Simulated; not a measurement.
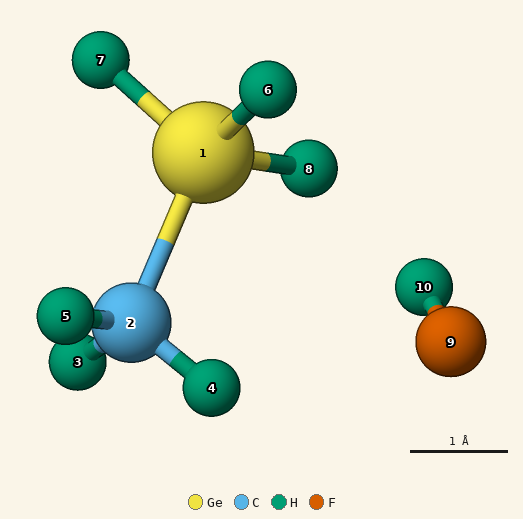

The input geometry (ball-and-stick view, seen at a tilt; atoms are numbered from 1 in the order of the input). Sticks mark near contacts. Bond lengths as drawn: C–Ge 1.96 Å, C–H 1.10 Å, F–H 0.93 Å and Ge–H 1.54 to 1.56 Å.

**Nudged elastic band of CH7FGe**

CH7FGe, computed with RKS B3LYP/def2-SVP.

It belongs to a series of runs on one base structure; here: band between the two ends. Figures and captions count atoms from 1; the log counts them from 0 in places.

The input:
```yaml
crystal:
  periodic: [false, false, false]
  atoms:
    - { symbol: Ge, position_ang: [-0.074188, 0.202068, 0.238066] }
    - { symbol: C, position_ang: [-0.045845, 0.353325, 2.193938] }
    - { symbol: H, position_ang: [-1.068193, 0.312489, 2.598397] }
    - { symbol: H, position_ang: [0.535786, -0.487977, 2.59629] }
    - { symbol: H, position_ang: [0.420088, 1.300445, 2.502873] }
    - { symbol: H, position_ang: [1.328929, 0.389516, -0.368617] }
    - { symbol: H, position_ang: [-1.054294, 1.201727, -0.4113] }
    - { symbol: H, position_ang: [-0.568662, -1.223143, -0.155736] }
    - { symbol: F, position_ang: [1.250786, -2.562755, 1.27021] }
    - { symbol: H, position_ang: [0.521793, -2.405595, 0.713078] }
basis:
  gaussian: { orbitals: def2-SVP }
hamiltonian:
  xc: b3lyp
neb:
  order_check: false
  images: 7
  f_tol: 0.05
  max_iterations: 60
  final_atoms:
    - { symbol: Ge, position_ang: [0.07861951, -0.52042972, -1.37534871] }
    - { symbol: C, position_ang: [0.16815546, -0.02460158, 3.52725344] }
    - { symbol: H, position_ang: [-0.86288422, 0.14513442, 3.87040339] }
    - { symbol: H, position_ang: [0.66903285, -0.721048, 4.21536707] }
    - { symbol: H, position_ang: [0.71088416, 0.93222512, 3.52183101] }
    - { symbol: H, position_ang: [1.39994532, 0.24996911, -1.54160005] }
    - { symbol: H, position_ang: [-1.14808214, 0.40822373, -1.39042125] }
    - { symbol: H, position_ang: [-0.0528096, -1.6768091, -2.38180424] }
    - { symbol: F, position_ang: [0.12716845, -1.26126211, 0.21686213] }
    - { symbol: H, position_ang: [0.15617021, -0.45130187, 2.51465621] }
  initial_path:
    images:
      - { positions_ang: [[-0.074188, 0.202068, 0.238066], [-0.045845, 0.353325, 2.193938], [-1.068193, 0.312489, 2.598397], [0.535786, -0.487977, 2.59629], [0.420088, 1.300445, 2.502873], [1.328929, 0.389516, -0.368617], [-1.054294, 1.201727, -0.4113], [-0.568662, -1.223143, -0.155736], [1.250786, -2.562755, 1.27021], [0.521793, -2.405595, 0.713078]] }
      - { positions_ang: [[-0.0616568, 0.13719658, 0.17591616], [-0.02913415, 0.27967077, 2.21947995], [-1.04332758, 0.17478939, 2.62415617], [0.60214607, -0.52288212, 2.61883121], [0.37811163, 1.24981055, 2.52973268], [1.3534828, 0.27379585, -0.41522097], [-0.98419018, 1.19499717, -0.45219317], [-0.61501258, -1.25524091, -0.22882032], [1.12266243, -2.35888251, 1.12387177], [0.52311836, -2.09315476, 0.98144551]] }
      - { positions_ang: [[-0.0491256, 0.07232516, 0.11376632], [-0.0124233, 0.20601653, 2.2450219], [-1.01846217, 0.03708978, 2.64991535], [0.66850613, -0.55778725, 2.64137243], [0.33613526, 1.19917611, 2.55659237], [1.37803661, 0.1580757, -0.46182494], [-0.91408636, 1.18826733, -0.49308635], [-0.66136315, -1.28733882, -0.30190464], [0.99453885, -2.15501002, 0.97753354], [0.52444372, -1.78071452, 1.24981302]] }
      - { positions_ang: [[-0.0365944, 0.00745374, 0.05161647], [0.00428755, 0.1323623, 2.27056385], [-0.99359675, -0.10060983, 2.67567452], [0.7348662, -0.59269237, 2.66391364], [0.29415889, 1.14854166, 2.58345205], [1.40259041, 0.04235554, -0.50842891], [-0.84398254, 1.1815375, -0.53397952], [-0.70771373, -1.31943673, -0.37498895], [0.86641528, -1.95113753, 0.83119531], [0.52576908, -1.46827427, 1.51818053]] }
      - { positions_ang: [[-0.0240632, -0.05741768, -0.01053337], [0.0209984, 0.05870806, 2.2961058], [-0.96873133, -0.23830944, 2.70143369], [0.80122627, -0.6275975, 2.68645486], [0.25218252, 1.09790722, 2.61031173], [1.42714422, -0.07336461, -0.55503287], [-0.77387872, 1.17480767, -0.57487269], [-0.7540643, -1.35153464, -0.44807327], [0.73829171, -1.74726504, 0.68485708], [0.52709443, -1.15583403, 1.78654804]] }
      - { positions_ang: [[0.00160747, -0.17317069, -0.3517372], [0.05778767, 0.03788065, 2.60389271], [-0.94226955, -0.14244848, 2.99367612], [0.76817791, -0.65096012, 3.06868291], [0.36685793, 1.05648669, 2.83819155], [1.42034449, 0.00746882, -0.80167467], [-0.86742957, 0.98316168, -0.77875983], [-0.57875063, -1.43285326, -0.93150601], [0.58551089, -1.62576431, 0.56785834], [0.43436338, -0.97970099, 1.96857508]] }
      - { positions_ang: [[0.02727815, -0.2889237, -0.69294104], [0.09457693, 0.01705324, 2.91167962], [-0.91580777, -0.04658751, 3.28591854], [0.73512956, -0.67432275, 3.45091096], [0.48153334, 1.01506617, 3.06607137], [1.41354477, 0.08830225, -1.04831646], [-0.96098043, 0.7915157, -0.98264697], [-0.40343695, -1.51417187, -1.41493875], [0.43273008, -1.50426358, 0.4508596], [0.34163232, -0.80356795, 2.15060212]] }
      - { positions_ang: [[0.05294883, -0.40467671, -1.03414487], [0.1313662, -0.00377417, 3.21946653], [-0.889346, 0.04927345, 3.57816097], [0.7020812, -0.69768537, 3.83313902], [0.59620875, 0.97364565, 3.29395119], [1.40674505, 0.16913568, -1.29495826], [-1.05453128, 0.59986971, -1.18653411], [-0.22812328, -1.59549049, -1.8983715], [0.27994926, -1.38276285, 0.33386086], [0.24890127, -0.62743491, 2.33262917]] }
      - { positions_ang: [[0.07861951, -0.52042972, -1.37534871], [0.16815546, -0.02460158, 3.52725344], [-0.86288422, 0.14513442, 3.87040339], [0.66903285, -0.721048, 4.21536707], [0.71088416, 0.93222512, 3.52183101], [1.39994532, 0.24996911, -1.54160005], [-1.14808214, 0.40822373, -1.39042125], [-0.0528096, -1.6768091, -2.38180424], [0.12716845, -1.26126211, 0.21686213], [0.15617021, -0.45130187, 2.51465621]] }
```

Launched with:
```bash
dft run input.yaml --threads 2 --pin off --max-ram 3072MiB --backend cpu --events-out ev --progress --plain --runs-dir out
```

Output:
```
Engine: dft, aarch64-unknown-linux-gnu
Functional definition: B3LYP
  parameter a0 = 0.2
  parameter ax = 0.72
  parameter ac = 0.81
  exchange = (1 - a0 - ax)*slater_x + ax*b88_x + a0*exact_x
  correlation = (1 - ac)*vwn_rpa_c + ac*lyp_c
1029 factors; integrals over basis functions are off by at most 4.5e-4 eV
mean field evaluation 1: about -60371.4671 eV, gradient 5.4e1 eV
mean field evaluation 2: about -60367.0005 eV, gradient 6.9e1 eV
mean field evaluation 4: about -60377.4376 eV, gradient 1.3e0 eV
mean field evaluation 8: about -60377.4497 eV, gradient 1.2e-2 eV
mean field -60377.44967819 eV, -2218.8303503680 hartree, gradient 2.3e-5 eV, S^2 0.000000; 0 other end points of the search recorded, 0 dependent functions left out
the calculation of the forces begins
reference -60377.44991348 eV, -2218.8303590148 hartree; 27, 27 occupied and 68, 68 virtual orbitals, 1029 factors
1027 factors; integrals over basis functions are off by at most 1.3e-3 eV
mean field evaluation 16: about -60366.9704 eV, gradient 7.8e1 eV
mean field -60378.33471729 eV, -2218.8628749551 hartree, gradient 4.5e-5 eV, S^2 0.000000; 0 other end points of the search recorded, 0 dependent functions left out
[... from here on the field's lines of each further geometry are left out, up to the last ...]
NEB iter   1: max|band force component| = 3.792e1 eV/Å  barrier→ = 4.9628 eV  barrier← = 5.8478 eV  Δτ_max = 0.2000 Å  (213 SCF iters)
NEB iter   2: max|band force component| = 2.188e0 eV/Å  barrier→ = 2.6979 eV  barrier← = 3.5829 eV  Δτ_max = 0.2000 Å  (191 SCF iters)
NEB iter   3: max|band force component| = 2.187e0 eV/Å  barrier→ = 2.5369 eV  barrier← = 3.4220 eV  Δτ_max = 0.1014 Å  (184 SCF iters)
NEB iter   4: max|band force component| = 1.496e0 eV/Å  barrier→ = 2.2621 eV  barrier← = 3.1471 eV  Δτ_max = 0.1016 Å  (180 SCF iters)
NEB iter   5: max|band force component| = 1.119e0 eV/Å  barrier→ = 2.1226 eV  barrier← = 3.0076 eV  Δτ_max = 0.1020 Å  (176 SCF iters)
NEB iter   6: max|band force component| = 1.711e0 eV/Å  barrier→ = 1.7045 eV  barrier← = 2.5895 eV  Δτ_max = 0.0505 Å  (176 SCF iters)
NEB iter   7: max|band force component| = 1.552e0 eV/Å  barrier→ = 1.4524 eV  barrier← = 2.3375 eV  Δτ_max = 0.1011 Å  (175 SCF iters)
NEB iter   8: max|band force component| = 9.885e-1 eV/Å  barrier→ = 1.3974 eV  barrier← = 2.2824 eV  Δτ_max = 0.1023 Å  (176 SCF iters)
NEB iter   9: max|band force component| = 7.288e-1 eV/Å  barrier→ = 1.6095 eV  barrier← = 2.4946 eV  Δτ_max = 0.1015 Å  (174 SCF iters)
NEB iter  10: max|band force component| = 6.585e-1 eV/Å  barrier→ = 1.7880 eV  barrier← = 2.6730 eV  Δτ_max = 0.0987 Å  (174 SCF iters)
NEB iter  11: max|band force component| = 5.649e-1 eV/Å  barrier→ = 1.8383 eV  barrier← = 2.7233 eV  CI = image 3  Δτ_max = 0.0996 Å  (175 SCF iters)
NEB iter  12: max|band force component| = 5.213e-1 eV/Å  barrier→ = 1.8329 eV  barrier← = 2.7179 eV  CI = image 3  Δτ_max = 0.1006 Å  (169 SCF iters)
NEB iter  13: max|band force component| = 5.604e-1 eV/Å  barrier→ = 1.8023 eV  barrier← = 2.6873 eV  CI = image 3  Δτ_max = 0.0501 Å  (171 SCF iters)
NEB iter  14: max|band force component| = 2.478e-1 eV/Å  barrier→ = 1.7846 eV  barrier← = 2.6696 eV  CI = image 3  Δτ_max = 0.0542 Å  (168 SCF iters)
NEB iter  15: max|band force component| = 1.270e-1 eV/Å  barrier→ = 1.7782 eV  barrier← = 2.6632 eV  CI = image 3  Δτ_max = 0.0412 Å  (172 SCF iters)
NEB iter  16: max|band force component| = 1.387e-1 eV/Å  barrier→ = 1.7745 eV  barrier← = 2.6595 eV  CI = image 3  Δτ_max = 0.0206 Å  (173 SCF iters)
NEB iter  17: max|band force component| = 9.473e-2 eV/Å  barrier→ = 1.7742 eV  barrier← = 2.6592 eV  CI = image 3  Δτ_max = 0.0206 Å  (167 SCF iters)
NEB iter  18: max|band force component| = 5.330e-2 eV/Å  barrier→ = 1.7733 eV  barrier← = 2.6583 eV  CI = image 3  Δτ_max = 0.0206 Å  (174 SCF iters)
the calculation of the forces begins
reference -60378.33219755 eV, -2218.8627823566 hartree; 27, 27 occupied and 68, 68 virtual orbitals, 1027 factors
1029 factors; integrals over basis functions are off by at most 8.4e-4 eV
mean field -60375.67707704 eV, -2218.7652084775 hartree, gradient 7.5e-5 eV, S^2 0.000000; 1 other end points of the search recorded, 0 dependent functions left out
the calculation of the forces begins
reference -60375.67731590 eV, -2218.7652172555 hartree; 27, 27 occupied and 68, 68 virtual orbitals, 1029 factors
NEB iter  19: max|band force component| = 3.979e-2 eV/Å  barrier→ = 1.7726 eV  barrier← = 2.6576 eV  CI = image 3  Δτ_max = 0.0000 Å  (332 SCF iters)
```

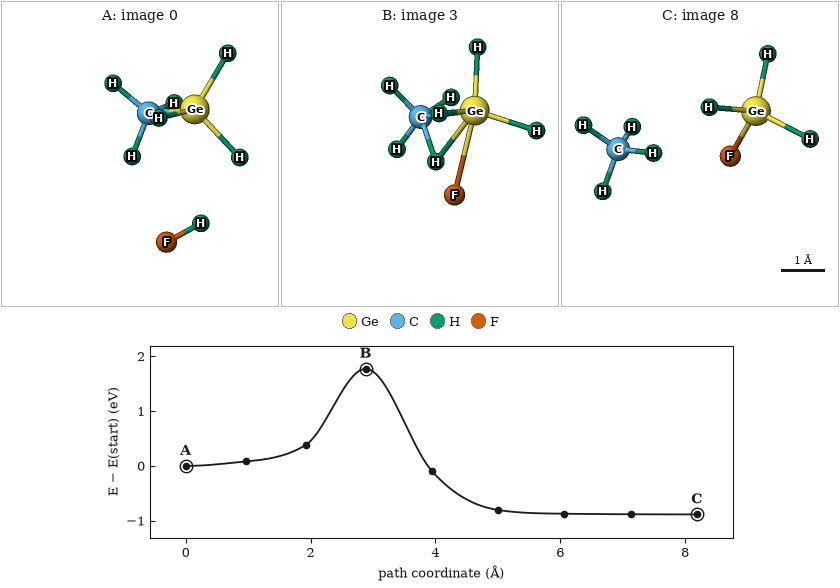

Images of the last band (counted from 0; ball-and-stick, seen at a tilt) above the energy along the path; the line is a cubic interpolation that uses the forces. The highest image is number 3, 1.773 eV above the start and 2.658 eV above the end (the climbing image); the end lies 0.885 eV below the start. The path is 8.19 Å long. The band converged in 19 iterations.

```
Total energy: -60375.67731590 eV, -2218.7652172555 hartree
Atom 0 at     0.022804    -0.260563    -0.034174 Å, force    -0.016460    -0.017616    -0.006945 eV/Å
Atom 1 at     0.062950    -0.028663     2.279073 Å, force    -0.033507    -0.039603    -0.003815 eV/Å
Atom 2 at    -1.021951     0.039137     2.434998 Å, force     0.005286     0.012816     0.002561 eV/Å
Atom 3 at     0.493079    -0.539239     3.163260 Å, force     0.001403     0.003134    -0.000759 eV/Å
Atom 4 at     0.507889     0.974444     2.240871 Å, force     0.012807    -0.001806     0.004936 eV/Å
Atom 5 at     1.351005     0.127628    -0.699103 Å, force    -0.012841    -0.002608    -0.001731 eV/Å
Atom 6 at    -0.832626     1.040865     0.067612 Å, force     0.009332    -0.003456    -0.014720 eV/Å
Atom 7 at    -0.873999    -1.284227    -0.751990 Å, force     0.007205     0.023712     0.006462 eV/Å
Atom 8 at     0.962772    -1.911218     0.841001 Å, force     0.002506     0.018478     0.012256 eV/Å
Atom 9 at     0.574277    -1.078066     1.635650 Å, force     0.024269     0.006948     0.001757 eV/Å
Dipole moment:    -0.165475     0.344685     0.110990 e Å
this run last wrote the band of iteration 19 to [file]
```

The last band as extended XYZ (Å, eV, eV/Å):
```
10
Properties=species:S:1:pos:R:3:forces:R:3 image=0 energy=-60377.44968
Ge   -0.0742    0.2021    0.2381   -0.0030   0.0000   0.0051
C    -0.0458    0.3533    2.1939   -0.0036  -0.0082   0.0038
H    -1.0682    0.3125    2.5984    0.0040   0.0011  -0.0001
H     0.5358   -0.4880    2.5963   -0.0032   0.0021  -0.0031
H     0.4201    1.3004    2.5029    0.0012   0.0019  -0.0028
H     1.3289    0.3895   -0.3686    0.0022   0.0005  -0.0017
H    -1.0543    1.2017   -0.4113    0.0009   0.0019  -0.0022
H    -0.5687   -1.2231   -0.1557   -0.0008  -0.0002   0.0003
F     1.2508   -2.5628    1.2702   -0.0010  -0.0004  -0.0009
H     0.5218   -2.4056    0.7131    0.0034   0.0012   0.0018
10
Properties=species:S:1:pos:R:3:forces:R:3 image=1 energy=-60377.36882
Ge   -0.0974    0.1951    0.1365   -0.0052   0.0292   0.0071
C    -0.0560    0.2185    2.1118   -0.0072   0.0207  -0.0061
H    -1.0756    0.1354    2.5173    0.0019   0.0054   0.0113
H     0.5682   -0.5870    2.5256    0.0199   0.0160  -0.0454
H     0.3754    1.1721    2.4500   -0.0091   0.0227   0.0190
H     1.3194    0.2836   -0.4569   -0.0044   0.0217   0.0118
H    -0.9332    1.4001   -0.3423   -0.0147   0.0150  -0.0360
H    -0.7776   -1.0964   -0.3759    0.0094   0.0084   0.0317
F     1.3869   -2.4337    1.1620    0.0468  -0.0349   0.0279
H     0.5361   -2.2076    1.4491   -0.0373  -0.1042  -0.0212
10
Properties=species:S:1:pos:R:3:forces:R:3 image=2 energy=-60377.06672
Ge   -0.0813   -0.0069    0.0970   -0.0976   0.2008   0.1060
C    -0.0242    0.0847    2.1223   -0.0589   0.0985  -0.1147
H    -1.0709    0.1282    2.4561   -0.0364   0.0678   0.0176
H     0.4848   -0.6172    2.8145   -0.0008  -0.0460  -0.2935
H     0.4470    1.0592    2.3169   -0.0602   0.0824   0.0530
H     1.3079    0.1388   -0.5549   -0.0530   0.0148   0.1088
H    -0.8927    1.2770   -0.1456   -0.0720   0.1738  -0.1808
H    -0.8504   -1.1851   -0.5348    0.0200   0.0575   0.1892
F     1.1318   -2.2330    1.0178    0.1602  -0.2573   0.1534
H     0.7941   -1.5658    1.5880    0.1987  -0.3923  -0.0389
10
Properties=species:S:1:pos:R:3:forces:R:3 image=3 energy=-60375.67708
Ge    0.0228   -0.2606   -0.0342   -0.0165  -0.0176  -0.0069
C     0.0630   -0.0287    2.2791   -0.0335  -0.0396  -0.0038
H    -1.0220    0.0391    2.4350    0.0053   0.0128   0.0026
H     0.4931   -0.5392    3.1633    0.0014   0.0031  -0.0008
H     0.5079    0.9744    2.2409    0.0128  -0.0018   0.0049
H     1.3510    0.1276   -0.6991   -0.0128  -0.0026  -0.0017
H    -0.8326    1.0409    0.0676    0.0093  -0.0035  -0.0147
H    -0.8740   -1.2842   -0.7520    0.0072   0.0237   0.0065
F     0.9628   -1.9112    0.8410    0.0025   0.0185   0.0123
H     0.5743   -1.0781    1.6357    0.0243   0.0069   0.0018
10
Properties=species:S:1:pos:R:3:forces:R:3 image=4 energy=-60377.54224
Ge    0.0922   -0.4448   -0.3726    0.1082  -0.2323  -0.4232
C     0.1089   -0.0412    2.5828    0.0497  -0.0310   0.3728
H    -0.9887    0.0166    2.5463    0.0420  -0.0164   0.1484
H     0.4528   -0.3750    3.5629   -0.0674   0.2229   0.5157
H     0.5350    0.9413    2.3330    0.0412  -0.0389   0.1153
H     1.3580    0.1591   -0.9799    0.0125   0.0213  -0.3732
H    -0.7175    0.7340    0.2359    0.1791  -0.3909   0.2042
H    -0.9026   -1.2745   -1.1714   -0.0594  -0.0018  -0.5247
F     0.8312   -1.8084    0.5280   -0.1788   0.1320  -0.3960
H     0.4770   -0.8270    1.9121   -0.1270   0.3353   0.3606
10
Properties=species:S:1:pos:R:3:forces:R:3 image=5 energy=-60378.25390
Ge    0.1032   -0.4983   -0.7016    0.0078  -0.0212  -0.0580
C     0.1147   -0.0177    2.8826    0.0030   0.0257   0.0885
H    -0.9816    0.0344    2.8091    0.0035  -0.0005   0.0432
H     0.4044   -0.2224    3.9219   -0.0082   0.0345   0.0625
H     0.5418    0.9455    2.5654    0.0095   0.0000   0.0403
H     1.3340    0.1835   -1.3195   -0.0098  -0.0058  -0.0759
H    -0.6987    0.4721    0.1796    0.0049  -0.0459  -0.0086
H    -0.8023   -1.2146   -1.7135    0.0148   0.0106  -0.0988
F     0.7434   -1.7821    0.3176   -0.0252   0.0091  -0.0451
H     0.4874   -0.8204    2.2356   -0.0004  -0.0063   0.0519
10
Properties=species:S:1:pos:R:3:forces:R:3 image=6 energy=-60378.32188
Ge    0.1303   -0.5150   -1.0080    0.0007  -0.0017  -0.0051
C     0.0936   -0.0090    3.1791    0.0007  -0.0058   0.0022
H    -0.9999    0.0539    3.2787    0.0002   0.0032   0.0089
H     0.5263   -0.3480    4.1312    0.0001  -0.0002   0.0043
H     0.4937    0.9858    2.9332   -0.0003   0.0014   0.0070
H     1.4121    0.1039   -1.5907    0.0005  -0.0011  -0.0055
H    -0.7378    0.5179   -0.2694   -0.0016   0.0010  -0.0065
H    -0.6700   -1.3059   -2.0568    0.0016  -0.0026  -0.0050
F     0.6471   -1.6838    0.1982   -0.0010   0.0022  -0.0021
H     0.3509   -0.7198    2.3818   -0.0007   0.0036   0.0019
10
Properties=species:S:1:pos:R:3:forces:R:3 image=7 energy=-60378.33192
Ge    0.1276   -0.5152   -1.2371    0.0003  -0.0001  -0.0020
C     0.1087   -0.0188    3.3959    0.0007  -0.0018   0.0036
H    -0.9441   -0.0328    3.7137   -0.0001   0.0000   0.0016
H     0.7280   -0.4912    4.1721    0.0001  -0.0011   0.0005
H     0.4327    1.0236    3.2595   -0.0002   0.0003   0.0014
H     1.5002    0.0445   -1.6476    0.0001   0.0000  -0.0021
H    -0.8676    0.5919   -0.8488    0.0002   0.0004  -0.0030
H    -0.4507   -1.4754   -2.2906    0.0001  -0.0017  -0.0006
F     0.3936   -1.4772    0.2089   -0.0007   0.0017   0.0005
H     0.2178   -0.5692    2.4511   -0.0004   0.0023   0.0000
10
Properties=species:S:1:pos:R:3:forces:R:3 image=8 energy=-60378.33472
Ge    0.0786   -0.5204   -1.3753   -0.0010   0.0013  -0.0027
C     0.1682   -0.0246    3.5273    0.0010   0.0008   0.0009
H    -0.8629    0.1451    3.8704   -0.0002  -0.0002   0.0000
H     0.6690   -0.7210    4.2154    0.0001   0.0001  -0.0007
H     0.7109    0.9322    3.5218   -0.0009  -0.0024   0.0004
H     1.3999    0.2500   -1.5416   -0.0007  -0.0032  -0.0001
H    -1.1481    0.4082   -1.3904    0.0013  -0.0041  -0.0006
H    -0.0528   -1.6768   -2.3818    0.0003   0.0037   0.0045
F     0.1272   -1.2613    0.2169    0.0001   0.0031  -0.0020
H     0.1562   -0.4513    2.5147    0.0001   0.0009   0.0003
```

Summary:

```tsv
quantity	value
outcome	converged
highest image above the start	1.773 eV
highest image above the end	2.658 eV
hardware	2 threads of Arm Neoverse V2, 24 GiB of memory available, shared host
wall time	4.2 min (CPU time 8 min)
peak memory	0.21 GiB
```

Whether the highest image is a saddle point, and of what order, was not checked.
